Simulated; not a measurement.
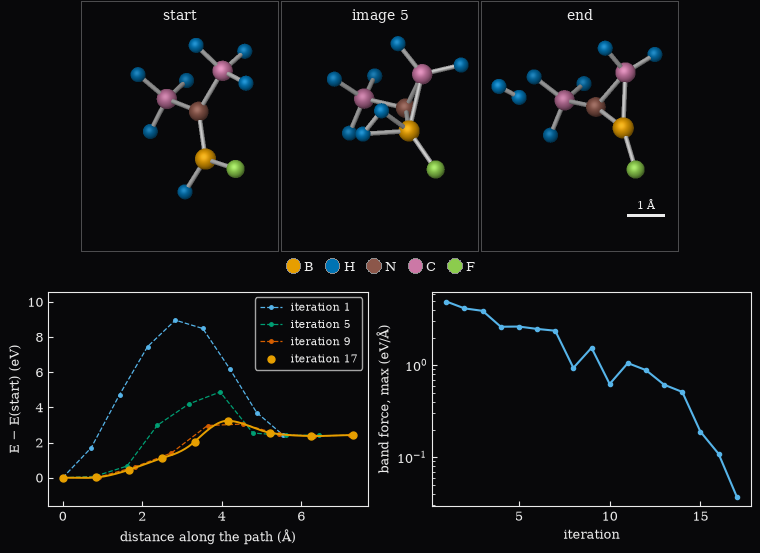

A search for the minimum-energy path of C₂H₇BFN by the nudged elastic band. Images are numbered from 0 (start) to 8 (end). The plot follows the band through its iterations. A ball-and-stick model, seen from a free direction.

Computed with RKS BLYP-D4/def2-SVP.

Input file:
```yaml
crystal:
  periodic: [false, false, false]
  atoms:
    - {symbol: B, position_ang: [-1.175486, -0.633634, -0.807254]}
    - {symbol: H, position_ang: [-2.089229, -1.178311, -0.258407]}
    - {symbol: N, position_ang: [-0.130070, -0.070421, -0.083976]}
    - {symbol: C, position_ang: [-0.084963, -0.108574, 1.356323]}
    - {symbol: C, position_ang: [0.992425, 0.596262, -0.700499]}
    - {symbol: H, position_ang: [0.886236, 0.582234, -1.783827]}
    - {symbol: F, position_ang: [-1.172490, -0.572497, -2.146956]}
    - {symbol: H, position_ang: [-0.064157, 0.903878, 1.776302]}
    - {symbol: H, position_ang: [-0.963356, -0.625234, 1.742137]}
    - {symbol: H, position_ang: [0.810536, -0.634068, 1.708195]}
    - {symbol: H, position_ang: [1.057043, 1.638646, -0.368076]}
    - {symbol: H, position_ang: [1.933513, 0.101718, -0.434063]}
basis:
  gaussian: {orbitals: def2-SVP}
hamiltonian: {xc: {name: BLYP}, dispersion: d4}
neb:
  images: 7
  climbing: true
  max_iterations: 25
  initial_path: idpp
  final_atoms:
    - {symbol: B, position_ang: [-0.835189, 0.819448, -1.034312]}
    - {symbol: H, position_ang: [0.181804, -2.111339, -0.853376]}
    - {symbol: N, position_ang: [-0.326323, 0.419298, 0.142770]}
    - {symbol: C, position_ang: [-0.223543, -0.058520, 1.478615]}
    - {symbol: C, position_ang: [0.673851, 1.015845, -0.793624]}
    - {symbol: H, position_ang: [0.540686, -2.742546, -1.029646]}
    - {symbol: F, position_ang: [-1.935558, 0.913250, -1.751654]}
    - {symbol: H, position_ang: [0.134377, 0.729875, 2.149416]}
    - {symbol: H, position_ang: [-1.201867, -0.393569, 1.827093]}
    - {symbol: H, position_ang: [0.474964, -0.899559, 1.541169]}
    - {symbol: H, position_ang: [1.090339, 1.979273, -0.491301]}
    - {symbol: H, position_ang: [1.426460, 0.328545, -1.185250]}
```

Launched with:
```bash
dft run in.yaml --threads 4 --pin off --events-out ev --progress --plain --max-ram 9574MiB
```

### How did the profile develop, and is the result final?

The run is converged, with reservations. The band converged in 17 iterations. The largest component of the band force went from 4.9 to 0.037 eV/Å. The climbing image converged on the top of the path. The largest force component is 0.57 eV/Å at the start and 0.59 eV/Å at the end; unless such forces sit on atoms held in place, that end is no minimum, and the barrier measured from it can be far off. The first iteration put the highest image at 8.97 eV. The energy climbs by 3.24 eV to image 5 and then falls by 0.82 eV, so the end point sits at +2.42 eV.

Cost: 2.4 min on 4 threads of Arm Neoverse V1, with other jobs on the host.
